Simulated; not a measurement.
# The crystal structure of PtS₂

PtS₂ (space group P4₂/mnm, No. 136), a = 5.452 Å and c = 3.821 Å. This is the relaxed structure, by PBE.

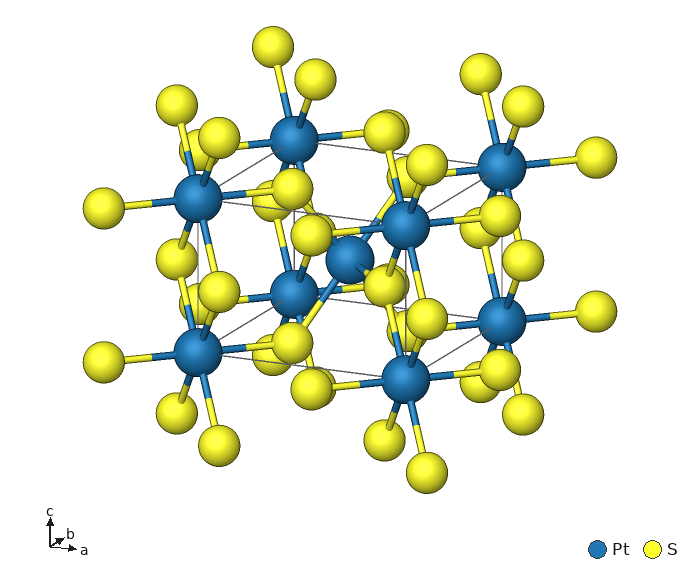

Thin lines mark the conventional cell. Atoms beyond the cell are drawn where they complete the neighbours of those inside.

Around each Pt lie six S, at the corners of a distorted octahedron, 2.39–2.41 Å away. The PtS₆ octahedra share edges and corners with one another. Each S is bound to three Pt. Taken together, the bonds run through the whole crystal in three dimensions.

The conventional cell holds 2 formula units in 113.6 Å³, which makes a density of 7.58 g/cm³. The structure was constructed for the calculation and doesn't come from an experiment.

Run time: 9 s on 8 threads of Arm Neoverse V2, shared host (cell relaxation, PBE, PtS2, 6 atoms, k-mesh 6×6×8, cutoff 420 eV).
